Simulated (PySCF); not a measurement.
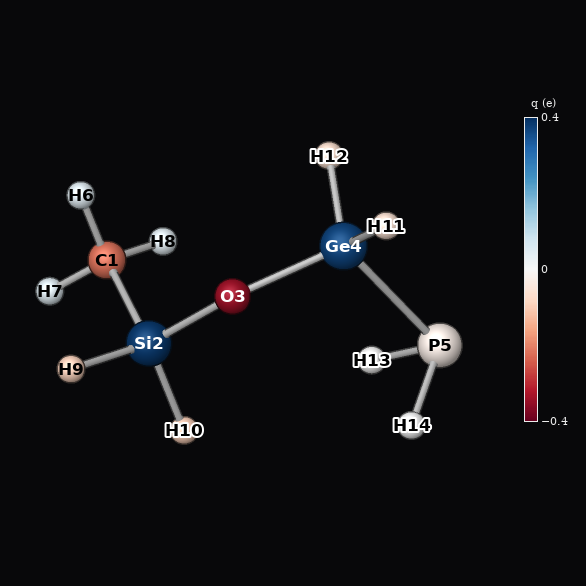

Atoms are coloured by their Hirshfeld charges. The computed structure is the end point of a PBE0-D3(BJ)/def2-SVP optimisation. No frequency run is at hand to confirm it as a minimum. Method: PBE0/pcSseg-1 in chloroform (IEF-PCM) (PySCF 2.14.0).

Which atom carries the highest charge (most positive or least negative)?

Answer. Si2 (0.38 e).

And the lowest?

Answer. O3 (−0.34 e).

Give the Hirshfeld charges atom by atom.

```
atom  value (e)
  C1      −0.22
 Si2       0.38
  O3      −0.34
 Ge4       0.37
  P5      −0.03
  H6       0.05
  H7       0.05
  H8       0.04
  H9      −0.09
 H10      −0.10
 H11      −0.06
 H12      −0.06
 H13       0.00
 H14       0.00
```

Run time: the PBE0/pcSseg-1 NMR shielding run behind this (14 atoms in its input) took 75 s (wall time) on one thread (processor not recorded).
